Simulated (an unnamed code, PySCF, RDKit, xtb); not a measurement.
**C2H2F2O+: a search for the lowest isomer**

Given the formula C2H2F2O+ (charge +1, odd number of electrons) and nothing else, which arrangement of the atoms is the most stable in the gas at 298.15 K, and what are its properties?

The funnel: GFN2-xTB relaxations, single points with a density functional, relaxations at B3LYP/6-31G*, harmonic vibrations, and a last energy at a higher level. All values are calculated.

6 further runs of the same task are left out: 6 set aside as unsound or not needed.

## 1. Possible bonding patterns

All bonding patterns within simple valence rules are listed by program: one Lewis structure each, at most two rings and one unusual centre or charged pair. O–O, O–halogen and N–halogen bonds and N–N–N chains are not drawn. That gives 18 candidates.

c195 [OH+]=[C]C(F)F; c218 O[CH+][C](F)F; c247 [O][CH+]C(F)F; c263 F/[C]=[O+]/CF; c308 O[C](F)[CH+]F; c315 [OH2+][C]=C(F)F; c520 [OH2+]/C(F)=[C]/F; c572 [CH2+]C([O])(F)F; c590 [OH2+]/C(F)=[C]\F; c591 F/[C]=[O+]\CF; c613 [O][C+](F)CF; c655 [CH]=[O+]C(F)F; c742 F[C]1[OH+][C@@H]1F; c821 [O][C@H](F)[CH+]F; c828 [O]C[C+](F)F; c884 [CH2+]O[C](F)F; c909 FC1(F)[CH][OH+]1; c971 F[CH]O[CH+]F.

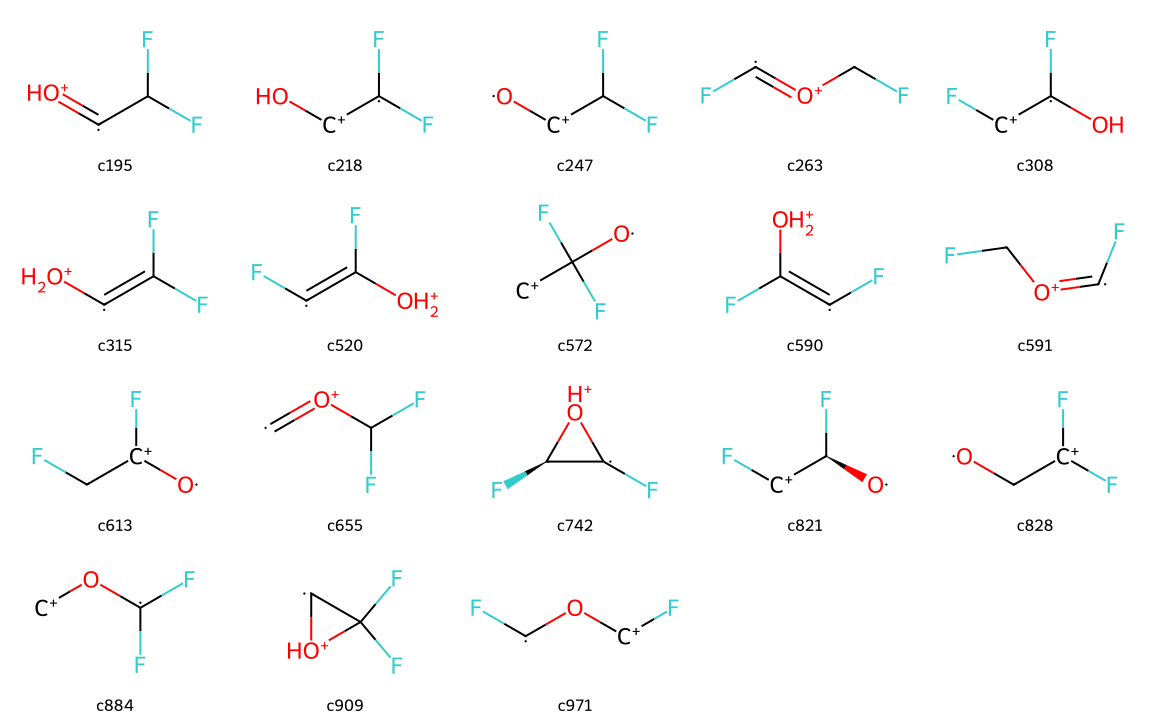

Structural formulas of the candidates.

Candidates are built by distance geometry, with a force field where one applies, in up to four conformers (letters a to d). 10 starts with atoms placed at random are added, to find patterns that the rules miss.

## 2. Cheap relaxation of all starts

All 51 starts are relaxed the same way. One of them, c971b (enumerated, embedded by distance geometry and MMFF94), in full:

Input file start.xyz:

```xyz
7
c971b
C     -0.045503    -1.909216     1.201573
C      0.869149    -0.147525     2.409714
F     -1.176928    -1.930909     1.975106
F     -0.175824     0.022380     3.248667
O      0.861977    -0.987247     1.265006
H     -0.114621    -2.487188     0.265412
H      1.512959     0.699914     2.382137
```

Started as:

```sh
$ xtb start.xyz --gfn 2 --opt --chrg 1 --uhf 1
```

What it wrote (excerpt; [...] marks lines left out):

```text
* xtb version 6.7.1
[...]
          :  # basis functions                  22          :
[...]
          :  # electrons                        29          :
[...]
          :  Hamiltonian                  GFN2-xTB          :
[...]
          :  net charge                          1          :
          :  unpaired electrons                  1          :
[...]
   *** convergence criteria satisfied after 11 iterations ***
[...]
   *** GEOMETRY OPTIMIZATION CONVERGED AFTER 8 ITERATIONS ***
[...]
   *** convergence criteria satisfied after 3 iterations ***
[...]
         ::                     SUMMARY                     ::
         :::::::::::::::::::::::::::::::::::::::::::::::::::::
         :: total energy             -18.236393279690 Eh    ::
         :: gradient norm              0.000957720833 Eh/a0 ::
         :: HOMO-LUMO gap              2.860869656156 eV    ::
         ::.................................................::
         :: SCC energy               -18.342527731808 Eh    ::
         :: -> isotropic ES            0.151137787173 Eh    ::
         :: -> anisotropic ES          0.003055492426 Eh    ::
         :: -> anisotropic XC         -0.005643601929 Eh    ::
         :: -> dispersion             -0.002168134210 Eh    ::
         :: repulsion energy           0.106134452118 Eh    ::
         :: add. restraining           0.000000000000 Eh    ::
         :: total charge               1.000000000000 e     ::
         :::::::::::::::::::::::::::::::::::::::::::::::::::::
[...]
        15        1.0000           -0.6433668             -17.5069 (HOMO)
        16                         -0.5382318             -14.6460 (LUMO)
[...]
          | TOTAL ENERGY              -18.236393279690 Eh   |
          | GRADIENT NORM               0.000957720833 Eh/α |
          | HOMO-LUMO GAP               2.860869656156 eV   |
           -------------------------------------------------
[...]
```

## 3. The minima found

49 of the 51 relaxations converged; 21 ended on a minimum already found. 28 distinct structures remain, the lowest 22 here:

```tsv
label	start	SMILES after	spin	energy (kcal/mol)	note
c308b	drawn	O[C](F)[CH+]F	doublet	0.0	
c308a	drawn	O[C](F)[CH+]F	doublet	0.6	
c218a	drawn	O[CH+][C](F)F	doublet	2.0	
c218b	drawn	O[CH+][C](F)F	doublet	2.1	
c308c	drawn	O[C](F)[CH+]F	doublet	7.1	
c971b	drawn	F[CH]O[CH+]F	doublet	11.2	
c971a	drawn	F[CH]O[CH+]F	doublet	13.8	
c884b	drawn	[CH2+]O[C](F)F	doublet	17.4	
c971c	drawn	F[CH]O[CH+]F	doublet	18.6	
c247b	drawn	[O][CH+]C(F)F	doublet	30.0	
c613b	drawn	[O][C+](F)CF	doublet	30.0	
c662	random	[FH].[OH][C][C][F] ‡	doublet	36.2	fell apart
c591b	drawn	F/[C]=[O+]\CF	doublet	39.3	
c821b	drawn	[F][CH]1[O][CH]1[F] ‡	doublet	40.8	bonds changed
c572a	drawn	[F][C]1([F])[CH2][O]1 ‡	doublet	41.7	bonds changed
c098	random and drawn	[CH][O].[F][CH][F] ‡	doublet	43.6	fell apart
c263b	drawn	F/[C]=[O+]/CF	doublet	44.2	
c195b	drawn	[OH+]=[C]C(F)F	doublet	44.3	
c520b	drawn	[OH2+]/C(F)=[C]/F	doublet	51.6	
c140	random	F[C]1[OH+][C@@H]1F	doublet	53.8	
c315a	drawn	[OH2+][C]=C(F)F	doublet	54.3	
c315b	drawn	[OH2+][C]=C(F)F	doublet	55.0
```

‡ marks the bonded skeleton alone, with all bonds drawn single: no Lewis structure was assigned that passes a check against the bond lengths.

GFN2-xTB has no spin polarisation, so it can't rank spin states and is rough for open shells.

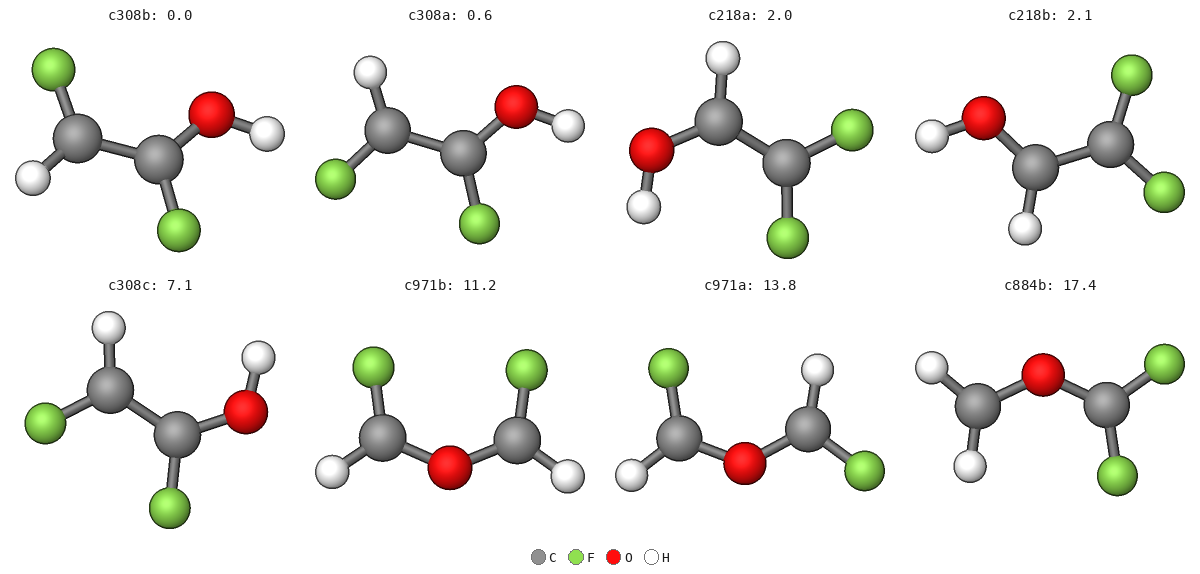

The 8 lowest minima that did not fall apart, with their GFN2-xTB energies in kcal/mol.

## 4. Screening with a density functional

A choice of the minima (the low ones first, few conformers of a pattern, up to a cap) and the lowest that fell apart get a single point at r2SCAN-D4/def2-SVP on the tight-binding geometry, and one at HF/STO-3G for comparison. Within 25 kcal/mol but not screened, among others: c308c, c971c. The first, c308b:

Input file input.yaml:

```yaml
basis:
  gaussian:
    orbitals: def2-SVP
crystal:
  periodic: [false, false, false]
  atoms:
    - {symbol: C, position_ang: [0.067442, -0.535686, -0.717117]}
    - {symbol: C, position_ang: [1.060515, -0.314248, 0.264105]}
    - {symbol: F, position_ang: [-0.303798, 0.501980, -1.411091]}
    - {symbol: F, position_ang: [1.475415, -1.291692, 0.986465]}
    - {symbol: O, position_ang: [-0.465506, -1.657295, -0.949190]}
    - {symbol: H, position_ang: [-1.152335, -1.728625, -1.651258]}
    - {symbol: H, position_ang: [1.508424, 0.662859, 0.448538]}
total_charge: 1
scf:
  lower_state_search: "off"
magnetization:
  spin_polarized: true
  initial_magnetization: 1
output: {orbitals: {seedname: orbitals}}
hamiltonian:
  xc: r2scan
  dispersion: d4
```

Started as:

```sh
$ dft run input.yaml --threads 1 --pin off --max-ram 2610MiB --events-out events.jsonl --progress --plain --runs-dir runs
```

What it wrote (excerpt; [...] marks lines left out):

```text
Warning: RAYON_NUM_THREADS=1 ignored (pool sized by the plan → 1); use --threads N
Functional definition: r2SCAN
  name "r2SCAN"
[...]
871 factors; their error is unknown
[...]
mean field -9565.43419768 eV, -351.5232230805 hartree, gradient 2.9e-6 eV, S^2 0.753866; 0 other end points of the search recorded, 0 dependent functions left out
reference -9565.43420347 eV, -351.5232232933 hartree; 20, 19 occupied and 60, 61 virtual orbitals, 871 factors
Total energy: -9565.45406709 eV, -351.5239532679 hartree
Checks for a lower state left out: stability, starts, cluster_reference, orbital_swaps, neighbouring_geometries, increment
```

Wall time 2.4 s (1 thread of Intel Xeon Platinum 8488C (Sapphire Rapids), shared host).

Relative energies in kcal/mol, each column from its lowest structure that stays in one piece:

```tsv
label	SMILES	spin	GFN2-xTB	HF/STO-3G	r2SCAN-D4/def2-SVP
c218b	O[CH+][C](F)F	doublet	2.1	0.0	0.0
c308b	O[C](F)[CH+]F	doublet	0.0	1.4	1.2
c308a	O[C](F)[CH+]F	doublet	0.6	0.7	1.3
c218a	O[CH+][C](F)F	doublet	2.0	3.9	2.7
c971b	F[CH]O[CH+]F	doublet	11.2	14.3	23.2
c971a	F[CH]O[CH+]F	doublet	13.8	15.3	24.1
c884b	[CH2+]O[C](F)F	doublet	17.4	12.7	26.2
c662	[FH].[OH][C][C][F] ‡	doublet	36.2	86.0	66.5
```

‡ marks the bonded skeleton alone, with all bonds drawn single: no Lewis structure was assigned that passes a check against the bond lengths.

Measured from c218b, GFN2-xTB misplaces c971b by 14 kcal/mol against r2SCAN-D4/def2-SVP, so minima dropped on its energies alone could hide the lowest isomer.

## 5. Patterns that tight binding lost

Some ordinary bonding patterns rearranged or fell apart under GFN2-xTB. Their starts are relaxed at r2SCAN-D4/def2-SVP instead (label ending in r). The first, c572ar:

Input file input.yaml:

```yaml
crystal:
  periodic: [false, false, false]
  atoms:
    - {symbol: C, position_ang: [-1.987093, -1.248033, 0.701062]}
    - {symbol: C, position_ang: [-1.689413, -1.088589, -0.706449]}
    - {symbol: F, position_ang: [-1.093195, -2.182758, -1.214904]}
    - {symbol: F, position_ang: [-0.813855, -0.058803, -0.897438]}
    - {symbol: O, position_ang: [-2.830572, -0.829747, -1.353313]}
    - {symbol: H, position_ang: [-1.995910, -0.368939, 1.337594]}
    - {symbol: H, position_ang: [-2.175293, -2.253595, 1.067848]}
basis:
  gaussian: {orbitals: def2-SVP}
total_charge: 1
magnetization: {spin_polarized: true, initial_magnetization: 1}
hamiltonian: {xc: r2scan, dispersion: d4}
relax: {f_tol: 0.01}
output: {orbitals: {seedname: orbitals}}
```

Started as:

```sh
$ dft run input.yaml --threads 1 --pin off --max-ram 2610MiB --events-out events.jsonl --progress --plain --runs-dir runs
```

What it wrote (excerpt; [...] marks lines left out):

```text
Warning: RAYON_NUM_THREADS=1 ignored (pool sized by the plan → 1); use --threads N
[...]
[... 2 set-up lines as earlier in the session ...]
[...]
871 factors; their error is unknown
[...]
mean field -9561.45807195 eV, -351.3771031551 hartree, gradient 9.1e-6 eV, S^2 0.813531; 4 other end points of the search recorded, 0 dependent functions left out
[...]
reference -9561.45807710 eV, -351.3771033443 hartree; 20, 19 occupied and 60, 61 virtual orbitals, 871 factors
[...]
Atom 2 at    -0.896130    -2.156054    -1.364735 Å, force    -0.000891    -0.000622     0.000410 eV/Å
Atom 3 at    -0.644767    -0.076150    -1.059823 Å, force    -0.000228     0.000036     0.000753 eV/Å
Atom 4 at    -3.268234    -0.926961    -0.437208 Å, force    -0.001019    -0.000024    -0.002070 eV/Å
Atom 5 at    -2.097824    -0.390347     1.166889 Å, force     0.000890     0.000147     0.000869 eV/Å
Atom 6 at    -2.311883    -2.154871     0.907639 Å, force     0.000735    -0.000735     0.000807 eV/Å
Dipole moment:     0.159063    -0.106588     0.593967 e Å
```

Wall time 86 s (1 thread of Intel Xeon Platinum 8488C (Sapphire Rapids), shared host).

Energies at r2SCAN-D4/def2-SVP after that relaxation, from the lowest structure of the screen (which was not relaxed at this level):

```tsv
label	SMILES	spin	energy (kcal/mol)
c572ar	[O]C[C+](F)F	doublet	51.2
```

## 6. Relaxing the best candidates

4 candidates are relaxed at B3LYP/6-31G* (chosen among the lowest in one piece). The first, c218b:

Input file input.yaml:

```yaml
crystal:
  periodic: [false, false, false]
  atoms:
    - {symbol: C, position_ang: [-0.029896, -0.925137, -3.224010]}
    - {symbol: C, position_ang: [0.250326, 0.405749, -2.866017]}
    - {symbol: F, position_ang: [1.340240, 0.984722, -3.218591]}
    - {symbol: F, position_ang: [-0.536635, 1.142920, -2.172935]}
    - {symbol: O, position_ang: [-1.128856, -1.468270, -2.853381]}
    - {symbol: H, position_ang: [-1.293807, -2.398229, -3.120291]}
    - {symbol: H, position_ang: [0.727581, -1.443503, -3.818917]}
basis:
  gaussian: {orbitals: 6-31G_st_-spherical.json}
hamiltonian: {xc: {name: B3LYP}}
magnetization: {spin_polarized: true, initial_magnetization: 1}
total_charge: 1
relax: {f_tol: 0.003}
```

The basis set 6-31G* is read from a file made from the Basis Set Exchange's data (not shown).

Started as:

```sh
$ dft run input.yaml --threads 1 --pin off --max-ram 2610MiB --events-out events.jsonl --progress --plain --runs-dir runs
```

What it wrote:

```text
Warning: RAYON_NUM_THREADS=1 ignored (pool sized by the plan → 1); use --threads N
The last accepted step is kept in runs//last_step.txt (removed where the run ends without a failure and the disk answers)
Functional definition: B3LYP
  name "B3LYP"
  parameter a0 = 0.2
  parameter ax = 0.72
  parameter ac = 0.81
  exchange = (1 - a0 - ax)*slater_x + ax*b88_x + a0*exact_x
  correlation = (1 - ac)*vwn_rpa_c + ac*lyp_c
805 factors; integrals over basis functions are off by at most 3.5e-4 eV
mean field evaluation 1: about -9569.8463 eV, gradient 4.7e1 eV
mean field evaluation 2: about -9559.6712 eV, gradient 7.2e1 eV
mean field evaluation 4: about -9576.7731 eV, gradient 2.4e0 eV
mean field evaluation 8: about -9576.8175 eV, gradient 1.2e-1 eV
mean field evaluation 16: about -9576.8175 eV, gradient 8.6e-5 eV
mean field -9576.81754070 eV, -351.9415532208 hartree, gradient 8.6e-5 eV, S^2 0.751966; 0 other end points of the search recorded, 0 dependent functions left out
the calculation of the forces begins
reference -9576.81767392 eV, -351.9415581163 hartree; 20, 19 occupied and 54, 55 virtual orbitals, 805 factors
relax step   1: F+E_penalty+E_count = -9576.81754070 eV  Δ(F+E_penalty+E_count) = +0.000e0 eV  max|allowed force component| = 1.140e0 eV/Å  Δτ_max = 0.0000 Å  (29 SCF iters, accepted)
these checks for a lower state are left out or cut short: starts, cluster_reference, orbital_swaps, neighbouring_geometries, increment
805 factors; integrals over basis functions are off by at most 3.5e-4 eV
mean field -9576.84305493 eV, -351.9424908514 hartree, gradient 2.3e-5 eV, S^2 0.751961; 0 other end points of the search recorded, 0 dependent functions left out
the calculation of the forces begins
reference -9576.84318822 eV, -351.9424957498 hartree; 20, 19 occupied and 54, 55 virtual orbitals, 805 factors
relax step   2: F+E_penalty+E_count = -9576.84305493 eV  Δ(F+E_penalty+E_count) = -2.551e-2 eV  max|allowed force component| = 5.943e-1 eV/Å  Δτ_max = 0.0170 Å  (32 SCF iters, accepted)
these checks for a lower state are left out or cut short: starts, cluster_reference, orbital_swaps, neighbouring_geometries, increment
805 factors; integrals over basis functions are off by at most 3.5e-4 eV
mean field -9576.85713948 eV, -351.9430084490 hartree, gradient 2.3e-5 eV, S^2 0.751957; 0 other end points of the search recorded, 0 dependent functions left out
the calculation of the forces begins
reference -9576.85727281 eV, -351.9430133488 hartree; 20, 19 occupied and 54, 55 virtual orbitals, 805 factors
relax step   3: F+E_penalty+E_count = -9576.85713948 eV  Δ(F+E_penalty+E_count) = -1.408e-2 eV  max|allowed force component| = 8.540e-2 eV/Å  Δτ_max = 0.0308 Å  (32 SCF iters, accepted)
[... 6 lines left out ...]
relax step   4: F+E_penalty+E_count = -9576.85723611 eV  Δ(F+E_penalty+E_count) = -9.663e-5 eV  max|allowed force component| = 5.133e-2 eV/Å  Δτ_max = 0.0025 Å  (27 SCF iters, accepted)
[... 5 lines left out ...]
relax step   5: F+E_penalty+E_count = -9576.85729354 eV  Δ(F+E_penalty+E_count) = -5.744e-5 eV  max|allowed force component| = 6.028e-3 eV/Å  Δτ_max = 0.0015 Å  (27 SCF iters, accepted)
these checks for a lower state are left out or cut short: starts, cluster_reference, orbital_swaps, neighbouring_geometries, increment
805 factors; integrals over basis functions are off by at most 3.5e-4 eV
mean field -9576.85729638 eV, -351.9430142151 hartree, gradient 1.7e-5 eV, S^2 0.751958; 0 other end points of the search recorded, 0 dependent functions left out
the calculation of the forces begins
reference -9576.85742970 eV, -351.9430191142 hartree; 20, 19 occupied and 54, 55 virtual orbitals, 805 factors
relax step   6: F+E_penalty+E_count = -9576.85729638 eV  Δ(F+E_penalty+E_count) = -2.840e-6 eV  max|allowed force component| = 2.070e-3 eV/Å  Δτ_max = 0.0004 Å  (23 SCF iters, accepted)
805 factors; integrals over basis functions are off by at most 3.5e-4 eV
mean field evaluation 64: about -9576.8573 eV, gradient 2.9e-4 eV
mean field -9576.85729638 eV, -351.9430142151 hartree, gradient 1.7e-5 eV, S^2 0.751958; 1 other end points of the search recorded, 0 dependent functions left out
the calculation of the forces begins
reference -9576.85742970 eV, -351.9430191142 hartree; 20, 19 occupied and 54, 55 virtual orbitals, 805 factors
Total energy: -9576.85742970 eV, -351.9430191142 hartree
Atom 0 at    -0.008840    -0.924844    -3.235248 Å, force    -0.001967     0.000177     0.001065 eV/Å
Atom 1 at     0.251766     0.409032    -2.865553 Å, force     0.000847     0.002070     0.000401 eV/Å
Atom 2 at     1.337746     0.984564    -3.217202 Å, force    -0.000443    -0.000185     0.000128 eV/Å
Atom 3 at    -0.564508     1.103250    -2.173322 Å, force     0.000285    -0.000836    -0.000476 eV/Å
Atom 4 at    -1.135477    -1.433197    -2.836717 Å, force     0.000813     0.001208     0.000041 eV/Å
Atom 5 at    -1.270013    -2.363217    -3.119239 Å, force    -0.000454    -0.001493    -0.000344 eV/Å
Atom 6 at     0.718280    -1.477337    -3.826861 Å, force     0.000920    -0.000941    -0.000815 eV/Å
Dipole moment:    -0.012038    -0.905176    -0.337419 e Å
```

Wall time 20 s (1 thread of Intel Xeon Platinum 8488C (Sapphire Rapids), shared host).

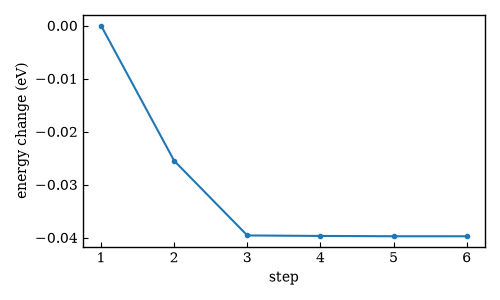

Energy along the run, all evaluated steps.

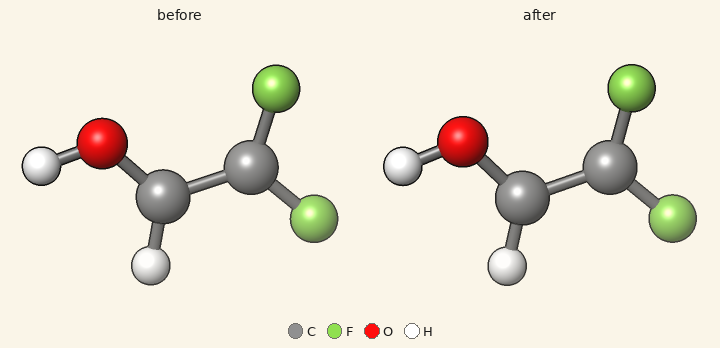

Before and after, at one scale.

After the run. Bond lengths: C1–C2 1.408 Å, C2–F3 1.278 Å, C2–F4 1.276 Å, C1–O5 1.299 Å, O5–H6 0.981 Å, C1–H7 1.088 Å. Angles: C1–C2–F3 120.8°, C1–C2–F4 122.6°, F3–C2–F4 116.6°, C2–C1–O5 116.8°, C2–C1–H7 120.0°, O5–C1–H7 123.2°, C1–O5–H6 113.7°.

## 7. Ranking at B3LYP/6-31G*

```tsv
label	spin	r2SCAN-D4/def2-SVP (kcal/mol)	B3LYP/6-31G*, relaxed (kcal/mol)	time
c218b	doublet	0.0	0.0	20 s
c308b	doublet	1.2	1.7	20 s
c308a	doublet	1.3	1.7	23 s
c218a	doublet	2.7	2.3	23 s
```

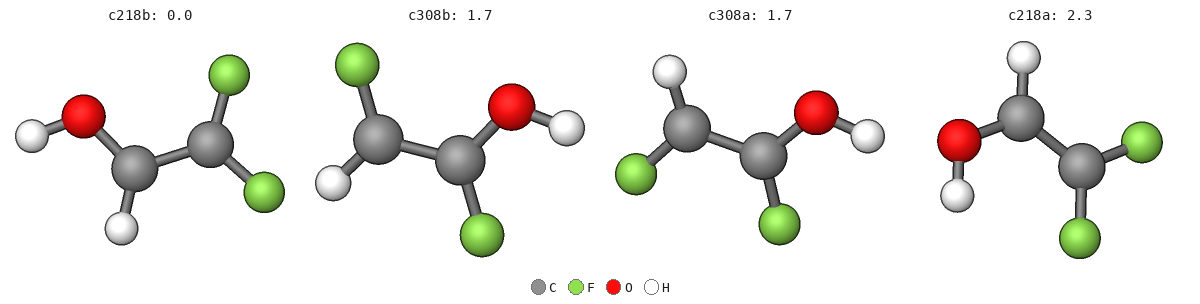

The relaxed structures, with energies at B3LYP/6-31G* in kcal/mol.

## 8. Vibrations and thermal terms

The lowest few in one piece go on as finalists. Harmonic vibrations at B3LYP/6-31G* test each finalist and give the zero-point energy and the thermal terms. The first, c218b:

Input file input.yaml:

```yaml
crystal:
  periodic: [false, false, false]
  atoms:
    - {symbol: C, position_ang: [-0.008840, -0.924844, -3.235248]}
    - {symbol: C, position_ang: [0.251766, 0.409032, -2.865553]}
    - {symbol: F, position_ang: [1.337746, 0.984564, -3.217202]}
    - {symbol: F, position_ang: [-0.564508, 1.103250, -2.173322]}
    - {symbol: O, position_ang: [-1.135477, -1.433197, -2.836717]}
    - {symbol: H, position_ang: [-1.270013, -2.363217, -3.119239]}
    - {symbol: H, position_ang: [0.718280, -1.477337, -3.826861]}
basis:
  gaussian:
    orbitals: 6-31G_st_-spherical.json
total_charge: 1
magnetization:
  spin_polarized: true
  initial_magnetization: 1
hamiltonian:
  xc: {name: B3LYP}
scf:
  lower_state_search: off
phonons: {}
```

The basis set 6-31G* is read from a file made from the Basis Set Exchange's data (not shown).

Started as:

```sh
$ dft run input.yaml --threads 1 --pin off --max-ram 2610MiB --events-out events.jsonl --progress --plain --runs-dir runs
```

What it wrote (excerpt; [...] marks lines left out):

```text
Warning: RAYON_NUM_THREADS=1 ignored (pool sized by the plan → 1); use --threads N
[... 2 set-up lines as earlier in the session ...]
[...]
805 factors; integrals over basis functions are off by at most 3.5e-4 eV
[...]
mean field -9576.85729573 eV, -351.9430141909 hartree, gradient 2.5e-6 eV, S^2 0.751958; 0 other end points of the search recorded, 0 dependent functions left out
[...]
Atom 5 at    -1.270013    -2.363217    -3.119239 Å, force    -0.000440    -0.001462    -0.000339 eV/Å
Atom 6 at     0.718280    -1.477337    -3.826861 Å, force     0.000921    -0.000900    -0.000799 eV/Å
Dipole moment:    -0.012039    -0.905176    -0.337418 e Å
Vibrations: 231.24 246.17 497.04 511.07 635.27 643.61 885.10 928.49 1224.75 1340.63 1446.07 1556.27 1707.95 3225.01 3633.42 cm⁻¹, zero-point energy 1.160002 eV
Checks for a lower state left out: stability, starts, cluster_reference, orbital_swaps, neighbouring_geometries, increment
```

It took 75 s on 1 thread of Intel Xeon Platinum 8488C (Sapphire Rapids), shared host.

## 9. Thermal terms of the finalists

At 298.15 K and 1 atm, ideal gas, rigid rotor and harmonic oscillator:

```tsv
label	SMILES	spin	point group	lowest mode (cm⁻¹)	zero-point (kcal/mol)	G − E (kcal/mol)
c218b	O[CH+][C](F)F	doublet	Cs	231	26.8	8.9
c308b	O[C](F)[CH+]F	doublet	Cs	221	26.4	8.5
c308a	O[C](F)[CH+]F	doublet	Cs	218	26.4	8.4
c218a	O[CH+][C](F)F	doublet	Cs	232	26.7	8.8
```

[end of part 1 of 2]
